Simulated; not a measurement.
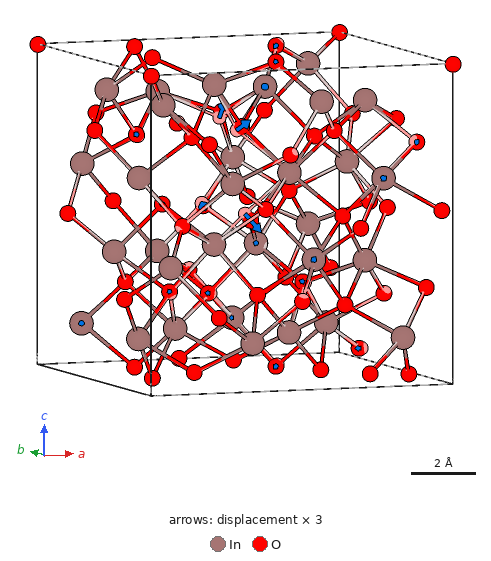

A relaxation of a defect cell of composition In31O48 (cell charge +1). The starting structure is drawn faded, the final one solid; blue arrows show the displacements, magnified 3 times.

A ball-and-stick model of the cell of the calculation (origin shifted), seen slightly off an axis.

Method: DFT, PBEsol, PAW, plane waves. Set-up: plane-wave cutoff 420 eV; k-point mesh 1 × 1 × 1; mesh shifted by (0.25, 0.25, 0.25); collinear spin; atoms relaxed in a fixed cell; force threshold 0.03 eV/Å; at most 80 steps.

### Describe the change and its energy.

Over 5 geometry steps the energy falls by 0.981 eV per cell of the calculation. The largest force component goes from 1.3 to 0.017 eV/Å. The largest move is that of an O atom, 0.28 Å along [2 −2 −3]. By element the largest moves are O 0.28 Å, In 0.09 Å. The lattice vectors keep their values. Some distances before and after: In–O 2.274 → 2.130 Å, In–O 2.243 → 2.136 Å, In–O 2.199 → 2.094 Å, In–O 2.129 → 2.220 Å. Among the angles between lasting bonds that change: O–In–O 79.4° → 92.4°, O–In–O 79.6° → 92.0°, O–In–O 88.8° → 78.3°.

Limits of the set-up: the cell is charged, on a uniform background, and energies carry no finite-size correction.

The PBEsol relaxation behind this (79 atoms in its input) needed 16 s (wall time) on one NVIDIA GB300 GPU, with 8 threads of Arm Neoverse V2. Command: `dft run in.yaml --threads 8 --pin off --max-ram 118750MiB --runs-dir r --events-out ev --progress --plain --backend cuda --devices 0,`. The host was shared, so the time is rough. The program was a development build.
